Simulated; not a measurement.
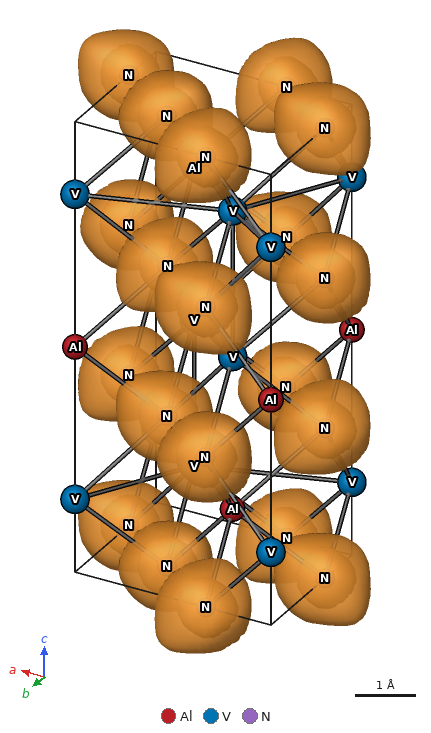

Figure. AlV2N3. Isosurface of the electron localisation function at 0.75 (orange), seen at an oblique angle. Core shells and regions of very low density are left out. Sticks mark near contacts.

Space group R32; a structure generated by program, which may or may not match a known phase; spin-polarised.

Method: DFT PBE, scalar-relativistic, plane waves, PAW.

Core electrons are frozen (PAW), and the valence fields are smoothed inside the atomic spheres.

```xyz
18
Lattice="4.8187 0.0000 0.0000 -2.4094 4.1731 0.0000 0.0000 0.0000 7.8882" Properties=species:S:1:pos:R:3 pbc="T T T"
Al    0.0000    2.7821    1.3147
Al    0.0000    0.0000    3.9441
Al    2.4094    1.3910    6.5735
V     2.4094    1.3910    1.3554
V     0.0000    2.7821    3.9848
V     0.0000    0.0000    6.6142
V     0.0000    0.0000    1.2740
V     2.4094    1.3910    3.9034
V     0.0000    2.7821    6.5328
N    -0.7999    1.3855    0.0000
N     1.6095    2.7766    2.6294
N    -0.7999    4.1676    5.2588
N     1.5998    0.0000    0.0000
N     4.0092    1.3910    2.6294
N     1.5998    2.7821    5.2588
N     1.6095    2.7877    0.0000
N     1.6094    0.0056    2.6294
N    -0.7999    1.3966    5.2588
```

What do the ELF domains correspond to?

Answer. The surface consists of nine regions wrapped around N (the valence shell of each), counted in one cell of 18 atoms. Regions shared between cells count once.

Values along some short contacts:
V–N (2.05 Å): the ELF peaks at about 0.80 in the valence shell of N, 0.7 Å from its nucleus, and is about 0.25 at the midpoint: no shared electron pair shows on this line. Al–N (2.08 Å): the ELF peaks at about 0.85 in the valence shell of N, 0.7 Å from its nucleus, and is about 0.70 at the midpoint.

How much charge does the calculation move between the atoms?

Answer. Electrons move from Al and V towards N. Bader charges: Al +2.39, V +1.45 and N −1.76 e.

Run time: the run behind this (6 atoms in its input, 2 SCF iterations) took 7.7 min (wall time) on one thread of Intel Xeon at 2.5 GHz (Skylake/Cascade Lake), with a peak memory of 0.87 GiB. Launch command: `dft run input.yaml --threads 1 --pin off --max-ram 2560MiB --backend cpu --events-out ev --progress --plain --runs-dir out`. The host was shared with other jobs. The program was a development build.
